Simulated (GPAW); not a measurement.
# Charge redistribution in BAs

BAs, cubic, space group F4̄3m (No. 216), with a = 4.815 Å. Plotted is the density by PBE in GPAW (a 550 eV cutoff and 7 × 7 × 7 k-points) minus the superposed densities of free spherical atoms, in a plane that holds the shortest As–B distance. The cell and the atoms were relaxed with PBE first. Red marks more electrons than in the free atoms, blue fewer; grey discs hide the 0.65 Å about each nucleus in or near the plane.

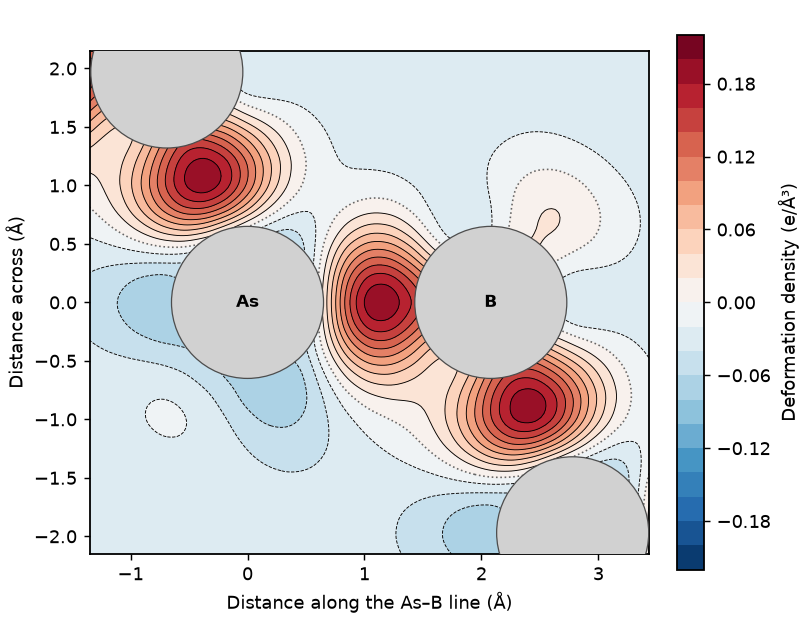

As and B are 2.08 Å apart, and the deformation density between them is highest about halfway, at 0.207 e/Å³. This pile-up between the nuclei is the sign of a covalent bond.

Values given without a source come from calculations.

Run time: 3.5 s on 4 MPI ranks of Arm Neoverse V2, shared host (GPAW, SCF and density, PBE, BAs, 2 atoms, k-mesh 7×7×7, cutoff 550 eV).
